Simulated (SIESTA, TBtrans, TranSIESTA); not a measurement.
**Transport through carbon nanotube (4, 4); one vacancy, unrelaxed**

Aim: the current through carbon nanotube (4, 4); one vacancy, unrelaxed as the bias grows, with the potential solved under bias. The current runs along the third cell vector; the first and last atoms are layers of the leads.

Main program and level: SIESTA 5.4.2, TranSIESTA 5.4.2 and TBtrans 5.4.2; PBEsol, numerical atomic orbitals (SZ), PseudoDojo norm-conserving files converted to PSML; Green functions with half-infinite leads, in the first sound run; inputs show where later runs differ.

### Step 1. The starting structure

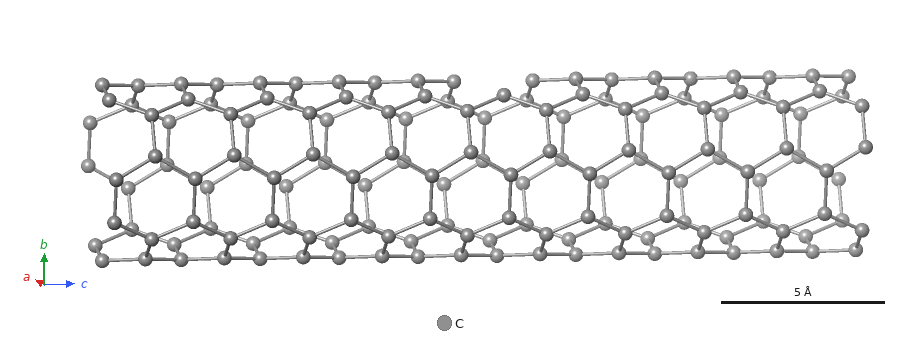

The cell as given, from the side, with the c axis across the page (carbon grey).

The cell holds 159 atoms: 159 C. Its edges and angles: a = 13.424 Å, b = 13.424 Å, c = 24.595 Å, α = 90.0°, β = 90.0°, γ = 90.0°. Regions: left electrode layer, 48 atoms (48 C); scattering region, 63 atoms (63 C); right electrode layer, 48 atoms (48 C). Vacuum lies along a and b. The structure's axis is c.

### Step 2. Bulk run of the lead

The half-infinite leads enter through self-energies, which come from the Hamiltonian of one bulk principal layer. This run also gives the lead's Fermi level, to which the junction is matched.

The input, ELEC.fdf:

```
SystemLabel ELEC
NumberOfAtoms 48
NumberOfSpecies 1
%block ChemicalSpeciesLabel
  1 6 C
%endblock ChemicalSpeciesLabel
LatticeConstant 1.0 Ang
%block LatticeVectors
  13.424000 0.000000 0.000000
  0.000000 13.424000 0.000000
  0.000000 0.000000 7.378536
%endblock LatticeVectors
AtomicCoordinatesFormat Ang
%block AtomicCoordinatesAndAtomicSpecies
  4.000000 6.712000 0.614878 1
  4.363339 5.356000 0.614878 1
  5.356000 9.060661 0.614878 1
  6.712000 9.424000 0.614878 1
  6.712000 4.000000 0.614878 1
  8.068000 4.363339 0.614878 1
  9.060661 8.068000 0.614878 1
  9.424000 6.712000 0.614878 1
  4.092409 7.413918 1.844634 1
  4.794326 8.629674 1.844634 1
  4.794326 4.794326 1.844634 1
  6.010083 4.092409 1.844634 1
  7.413918 9.331591 1.844634 1
  8.629674 8.629674 1.844634 1
  8.629674 4.794326 1.844634 1
  9.331591 6.010083 1.844634 1
  4.000000 6.712000 3.074390 1
  4.363339 5.356000 3.074390 1
  5.356000 9.060661 3.074390 1
  6.712000 9.424000 3.074390 1
  6.712000 4.000000 3.074390 1
  8.068000 4.363339 3.074390 1
  9.060661 8.068000 3.074390 1
  9.424000 6.712000 3.074390 1
  4.092409 7.413918 4.304146 1
  4.794326 8.629674 4.304146 1
  4.794326 4.794326 4.304146 1
  6.010083 4.092409 4.304146 1
  7.413918 9.331591 4.304146 1
  8.629674 8.629674 4.304146 1
  8.629674 4.794326 4.304146 1
  9.331591 6.010083 4.304146 1
  4.000000 6.712000 5.533902 1
  4.363339 5.356000 5.533902 1
  5.356000 9.060661 5.533902 1
  6.712000 9.424000 5.533902 1
  6.712000 4.000000 5.533902 1
  8.068000 4.363339 5.533902 1
  9.060661 8.068000 5.533902 1
  9.424000 6.712000 5.533902 1
  4.092409 7.413918 6.763658 1
  4.794326 8.629674 6.763658 1
  4.794326 4.794326 6.763658 1
  6.010083 4.092409 6.763658 1
  7.413918 9.331591 6.763658 1
  8.629674 8.629674 6.763658 1
  8.629674 4.794326 6.763658 1
  9.331591 6.010083 6.763658 1
%endblock AtomicCoordinatesAndAtomicSpecies
%block DM.InitSpin
%endblock DM.InitSpin
XC.Functional GGA
XC.Authors PBEsol
PAO.BasisSize SZ
PAO.EnergyShift 0.01 Ry
PAO.SplitNorm 0.15
Mesh.Cutoff 250 Ry
ElectronicTemperature 300 K
Spin polarized
MaxSCFIterations 200
SCF.MustConverge true
SCF.DM.Tolerance 0.0001
SCF.H.Tolerance 0.001 eV
SCF.Mixer.Method Pulay
SCF.Mixer.Weight 0.05
SCF.Mixer.History 10
WriteMullikenPop 1
%block kgrid.MonkhorstPack
  1 0 0 0.0
  0 1 0 0.0
  0 0 42 0.0
%endblock kgrid.MonkhorstPack
Diag.ParallelOverK true
TS.HS.Save true
TS.DE.Save true
```

Command:

```
OMP_NUM_THREADS=1 mpirun -n 4 siesta ELEC.fdf > main.lead.out
```

Output:

```text
[set-up: chosen lines alone; mixer, timer, moment and ruler lines and repeats of a warning are left out throughout]
                           *  WELCOME TO SIESTA  *
reinit: Reading from file ELEC.fdf
*** WARNING:  FDF module: fdf_read: block DM.InitSpin is empty...
reinit: System Label: ELEC
%block PAO.Basis                 # Define Basis set
# WARNING: This information might be incomplete!
C                     2                    # Species label, number of l-shells
 n=2   0   1                         # n, l, Nzeta
   4.484
   1.000
 n=2   1   1                         # n, l, Nzeta
   5.414
   1.000
%endblock PAO.Basis
siesta: System type = chain
initatomlists: Number of atoms, orbitals, and projectors:     48   192   384
redata: Spin configuration                          = collinear
redata: Mesh Cutoff                                 =   250.0000 Ry
redata: Max. number of SCF Iter                     =      200
Total number of electrons:   192.000000
siesta: k-grid: Number of k-points = 22
Attempting to read DM from file... Failed...
InitMesh: MESH = 128 x 128 x 72 = 1179648
InitMesh: Mesh cutoff (required, used) =   250.000   251.280 Ry
[...]
iscf     Eharris(eV)        E_KS(eV)     FreeEng(eV)     dDmax    Ef(eV) dHmax(eV)
   scf:    1    -7623.569539    -7744.365501    -7744.369788  0.678152 -5.201542  1.860660
   scf:    2    -7744.422336    -7744.394143    -7744.398441  0.000416 -5.280552  1.751615
   scf:    3    -7744.572982    -7744.534598    -7744.539024  0.006273 -6.510283  0.132605
   scf:    4    -7744.565630    -7744.552401    -7744.556847  0.001645 -6.627217  0.040835
   scf:    5    -7744.553532    -7744.553064    -7744.557510  0.000302 -6.605776  0.005486
   scf:    6    -7744.553086    -7744.553078    -7744.557522  0.000050 -6.603238  0.000339
SCF Convergence by DM+H criterion
max |DM_out - DM_in|         :     0.0000499069
max |H_out - H_in|      (eV) :     0.0003389498
SCF cycle converged after 6 iterations
[...]
siesta: E_KS(eV) =            -7744.5531
[...]
Max    1.563198    constrained
[...]
siesta: Final energy (eV):
siesta:  Band Struct. =   -3156.526119
siesta:       Kinetic =    5028.855352
siesta:       Hartree =   22635.246273
siesta:         Edftu =       0.000000
siesta:       Eso     =       0.000000
siesta:    Ext. field =       0.000000
siesta:         Exch. =   -2432.051891
siesta:         Corr. =    -267.382138
siesta:     Bulk bias =       0.000000
siesta:   Exch.-corr. =   -2699.434028
siesta:  Ion-electron =  -50495.792693
siesta:       Ion-ion =   17786.572019
siesta:       Ekinion =       0.000000
siesta: D3 dispersion =       0.000000
siesta:         Total =   -7744.553078
siesta:         Fermi =      -6.603238
[...]
WARNING: BASIS_ENTHALPY and BASIS_HARRIS_ENTHALPY files are deprecated. They will be removed in future releases.
[...]
Job completed
Job completed
```

Elapsed: 7 s, on 4 MPI ranks of Intel Xeon Platinum 8375C at 2.90GHz (Ice Lake), shared host; peak memory 0.86 GiB.

This step gave:

```yaml
free_energy: -7744.5575 eV
fermi_energy: -6.603 eV
orbitals: 192
largest_coupling_past_the_next_principal_layer: 0 eV
```

SIESTA lists orbital radii in bohr. The longest on the lead's atoms, 5.41 bohr, is 2.86 Å, so two such orbitals overlap up to 5.73 Å; the nearest atoms of layers two apart are 8.64 Å apart. The projectors of the pseudopotentials let the Hamiltonian reach a little farther than the overlap.

The open system couples each principal layer to its neighbours alone. The stored Hamiltonian has no element past the next layer.

### Step 3. The junction at zero bias, case first run

This step: PBEsol, numerical atomic orbitals (SZ), PseudoDojo norm-conserving files converted to PSML; open system by non-equilibrium Green functions (TranSIESTA 5.4.2).

The scattering region is made self-consistent with the leads attached; the density comes from a contour in the complex plane, and the charge is free to flow in or out.

The input, DEV.fdf:

```
SystemLabel DEV
NumberOfAtoms 159
NumberOfSpecies 1
%block ChemicalSpeciesLabel
  1 6 C
%endblock ChemicalSpeciesLabel
LatticeConstant 1.0 Ang
%block LatticeVectors
  13.424000 0.000000 0.000000
  0.000000 13.424000 0.000000
  0.000000 0.000000 24.595121
%endblock LatticeVectors
AtomicCoordinatesFormat Ang
%block AtomicCoordinatesAndAtomicSpecies
  4.000000 6.712000 0.614878 1
  4.363339 5.356000 0.614878 1
  5.356000 9.060661 0.614878 1
  6.712000 9.424000 0.614878 1
  6.712000 4.000000 0.614878 1
  8.068000 4.363339 0.614878 1
  9.060661 8.068000 0.614878 1
  9.424000 6.712000 0.614878 1
  4.092409 7.413918 1.844634 1
  4.794326 8.629674 1.844634 1
  4.794326 4.794326 1.844634 1
  6.010083 4.092409 1.844634 1
  7.413918 9.331591 1.844634 1
  8.629674 8.629674 1.844634 1
  8.629674 4.794326 1.844634 1
  9.331591 6.010083 1.844634 1
  4.000000 6.712000 3.074390 1
  4.363339 5.356000 3.074390 1
  5.356000 9.060661 3.074390 1
  6.712000 9.424000 3.074390 1
  6.712000 4.000000 3.074390 1
  8.068000 4.363339 3.074390 1
  9.060661 8.068000 3.074390 1
  9.424000 6.712000 3.074390 1
  4.092409 7.413918 4.304146 1
  4.794326 8.629674 4.304146 1
  4.794326 4.794326 4.304146 1
  6.010083 4.092409 4.304146 1
  7.413918 9.331591 4.304146 1
  8.629674 8.629674 4.304146 1
[... 123 atom lines left out ...]
  4.794326 4.794326 23.980243 1
  6.010083 4.092409 23.980243 1
  7.413918 9.331591 23.980243 1
  8.629674 8.629674 23.980243 1
  8.629674 4.794326 23.980243 1
  9.331591 6.010083 23.980243 1
%endblock AtomicCoordinatesAndAtomicSpecies
%block DM.InitSpin
  67 0.50
  78 0.50
  85 0.50
  91 0.50
  95 0.50
%endblock DM.InitSpin
XC.Functional GGA
XC.Authors PBEsol
PAO.BasisSize SZ
PAO.EnergyShift 0.01 Ry
PAO.SplitNorm 0.15
Mesh.Cutoff 250 Ry
ElectronicTemperature 300 K
Spin polarized
MaxSCFIterations 200
SCF.MustConverge true
SCF.DM.Tolerance 0.002
SCF.H.Tolerance 0.03 eV
TS.SCF.DM.Tolerance 0.0001
TS.SCF.H.Tolerance 2.205e-04 Ry
SCF.Mixer.Method Pulay
SCF.Mixer.Weight 0.05
SCF.Mixer.History 10
WriteMullikenPop 1
%block kgrid.MonkhorstPack
  1 0 0 0.0
  0 1 0 0.0
  0 0 4 0.0
%endblock kgrid.MonkhorstPack
%block TS.Elecs
  Left
  Right
%endblock TS.Elecs
%block TS.Elec.Left
  HS ELEC.TSHS
  DM-init bulk
  chemical-potential Left
  semi-inf-direction -A3
  electrode-position 1
  bulk true
  Eta 0.0001 eV
  Out-of-core true
  tbt.Out-of-core false
%endblock TS.Elec.Left
%block TS.Elec.Right
  HS ELEC.TSHS
  DM-init bulk
  chemical-potential Right
  semi-inf-direction +A3
  electrode-position end -1
  bulk true
  Eta 0.0001 eV
  Out-of-core true
  tbt.Out-of-core false
%endblock TS.Elec.Right
%block TS.ChemPots
  Left
  Right
%endblock TS.ChemPots
%block TS.ChemPot.Left
  mu V/2
  contour.eq
    begin
      C-Left
      T-Left
    end
%endblock TS.ChemPot.Left
%block TS.Contour.C-Left
  part circle
  from -30.0 eV + V/2 to -10 kT + V/2
  points 25
  method g-legendre
%endblock TS.Contour.C-Left
%block TS.Contour.T-Left
  part tail
  from prev to inf
  points 10
  method g-fermi
%endblock TS.Contour.T-Left
%block TS.ChemPot.Right
  mu -V/2
  contour.eq
    begin
      C-Right
      T-Right
    end
%endblock TS.ChemPot.Right
%block TS.Contour.C-Right
  part circle
  from -30.0 eV - V/2 to -10 kT - V/2
  points 25
  method g-legendre
%endblock TS.Contour.C-Right
%block TS.Contour.T-Right
  part tail
  from prev to inf
  points 10
  method g-fermi
%endblock TS.Contour.T-Right
TS.Elecs.Neglect.Principal true
TS.Contours.Eq.Pole 2.5 eV
%block TS.Contours.nEq
  neq
%endblock TS.Contours.nEq
%block TS.Contour.nEq.neq
  part line
  from -|V|/2 - 5 kT to |V|/2 + 5 kT
  delta 0.02 eV
  method mid-rule
%endblock TS.Contour.nEq.neq
SaveElectrostaticPotential true
DM.UseSaveDM true
SolutionMethod transiesta
TS.Voltage 0 eV
TS.SCF.dQ.Converge false
TS.Contours.nEq.Eta 0.005 eV
```

Command:

```
OMP_NUM_THREADS=1 mpirun -n 4 siesta DEV.fdf > main.scf0.out
```

Output:

```text
[set-up: chosen lines alone; mixer, timer, moment and ruler lines and repeats of a warning are left out throughout]
                           *  WELCOME TO SIESTA  *
reinit: Reading from file DEV.fdf
reinit: System Label: DEV
# WARNING: This information might be incomplete!
siesta: System type = chain
initatomlists: Number of atoms, orbitals, and projectors:    159   636  1272
redata: Spin configuration                          = collinear
redata: Mesh Cutoff                                 =   250.0000 Ry
redata: Max. number of SCF Iter                     =      200
Total number of electrons:   636.000000
siesta: k-grid: Number of k-points = 3
ts: Voltage                                         =    0.0000 Volts
ts: Electronic temperature                          =  300.000000 K
ts: Solution method                                 =    BTD
ts:           >> Electrodes <<
ts: >> Left
ts:   Semi-infinite direction for electrode         = negative wrt. E3
ts:   Chemical shift                                =    0.000000 eV
ts:   Electronic temperature                        =  300.000000 K
ts:   Bulk H, S in electrode region                 =    T
ts: >> Right
ts:   Semi-infinite direction for electrode         = positive wrt. E3
ts:   Chemical shift                                =    0.000000 eV
ts:   Electronic temperature                        =  300.000000 K
ts:   Bulk H, S in electrode region                 =    T
ts:            >> Residual contour <<
ts:    Number of poles                              =   16
ts:          >> Equilibrium contour <<
 Left principal cell is perfect!
 Right principal cell is perfect!
Attempting to read DM, EDM from TSDE file... Failed...
Attempting to read DM from file... Failed...
transiesta: Initialization run using siesta
InitMesh: MESH = 128 x 128 x 240 = 3932160
InitMesh: Mesh cutoff (required, used) =   250.000   251.280 Ry
[...]
iscf     Eharris(eV)        E_KS(eV)     FreeEng(eV)     dDmax    Ef(eV) dHmax(eV)
   scf:    1   -25243.917220   -25644.374517   -25644.395217  0.688718 -5.183988  5.715431
   scf:    2   -25645.589458   -25645.263711   -25645.283961  0.037445 -5.313020  2.485133
   scf:    3   -25645.597320   -25645.506056   -25645.531293  0.026810 -5.484334  1.642547
   scf:    4   -25643.902107   -25645.234985   -25645.282993  0.071778 -6.157210  3.943271
   scf:    5   -25630.212542   -25641.192430   -25641.225713  0.218170 -6.644278 11.059849
   scf:    6   -25646.648885   -25644.365765   -25644.403275  0.055759 -6.602255  6.497526
   scf:    7   -25629.277493   -25639.020121   -25639.058625  0.201850 -6.748593 11.626541
   scf:    8   -25642.372366   -25645.569333   -25645.600720  0.226623 -6.558329  3.098482
   scf:    9   -25643.046634   -25644.480146   -25644.505953  0.032053 -6.551796  5.726248
   scf:   10   -25646.511330   -25645.823684   -25645.853061  0.049697 -6.628714  1.836312
   scf:   11   -25646.046115   -25645.974990   -25646.005478  0.026741 -6.642656  0.697321
   scf:   12   -25645.891959   -25645.974267   -25646.007568  0.043167 -6.651744  1.255266
[... 172 further cycles ...]
ts-scf:   73   -35160.067587   -35160.067255   -35160.067255  0.000065 -6.655023  0.003916
ts-q:         D        E1        C1        E2        C2         dQ    Qup-Qdn
ts-q:   247.947   187.924     4.056   187.924     4.068 -0.476E-02 -0.266E-02
ts-scf:   74   -35160.066972   -35160.067114   -35160.067114  0.000081 -6.655023  0.003740
ts-q:   247.947   187.924     4.056   187.924     4.068 -0.477E-02 -0.318E-02
ts-scf:   75   -35160.067268   -35160.067191   -35160.067191  0.000244 -6.655023  0.003625
ts-q:   247.947   187.924     4.056   187.924     4.068 -0.480E-02 -0.275E-02
ts-scf:   76   -35160.066685   -35160.066939   -35160.066939  0.000061 -6.655023  0.003410
ts-q:   247.947   187.924     4.056   187.924     4.068 -0.474E-02 -0.909E-03
ts-scf:   77   -35160.068369   -35160.067652   -35160.067652  0.000291 -6.655023  0.003540
ts-q:   247.947   187.924     4.056   187.924     4.068 -0.474E-02 -0.900E-03
ts-scf:   78   -35
[... cut ...]
[...]
WARNING: BASIS_ENTHALPY and BASIS_HARRIS_ENTHALPY files are deprecated. They will be removed in future releases.
[...]
dhscf: Vacuum level (max, mean) =    0.515321    0.406608 eV
[...]
Job completed
Job completed
```

The job ended after 8.9 min (4 MPI ranks; peak memory 1.5 GiB).

This step gave:

```yaml
orbitals: 636
excess_charge_of_the_open_region: -0.00474 e
```

Mulliken moment by element, in μB:

```csv
element,atoms,mean,spread (r.m.s.),least,largest
C,159,0.0000,0.0004,-0.0020,0.0020
```

The atoms farthest from the mean of their element:

```csv
atom,"x, y, z (Å)",Mulliken moment (μB)
C77,"7.41, 9.33, 11.68",0.0020
C83,"5.36, 9.06, 12.91",-0.0020
C51,"5.36, 9.06, 7.99",0.0010
C61,"7.41, 9.33, 9.22",0.0010
C76,"6.01, 4.09, 11.68",0.0010
C85,"8.07, 4.36, 12.91",0.0010
C86,"9.06, 8.07, 12.91",0.0010
C91,"6.01, 4.09, 14.14",0.0010
```

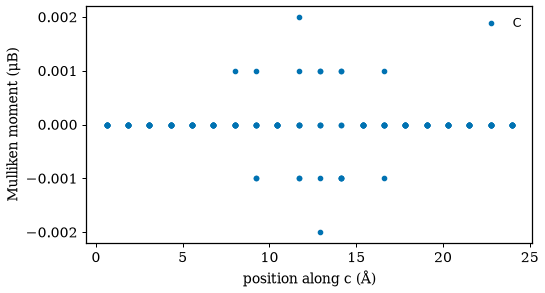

Mulliken moment along the cell.

The open region is not held to a fixed charge; it ends 0.0047 electron under neutrality, which is small. The largest force on an atom between the electrode layers and over 3 Å from them is 3.8 eV/Å, so this geometry lies far from its minimum at this level.

(Continued in part 2 of 3.)

[Logs are printed without paths, hosts, clocks, repeated set-up lines and the standing remarks that a program may print on its own settings, such as how far it seeks lower states.]

[Hosts, paths, dates, database ids (printed as entryN), source tags and the programs' standing remarks are cut or masked in the printed files.]

[The hand estimate by Mott's formula is printed only where it lies within 25 % of the full integral.]
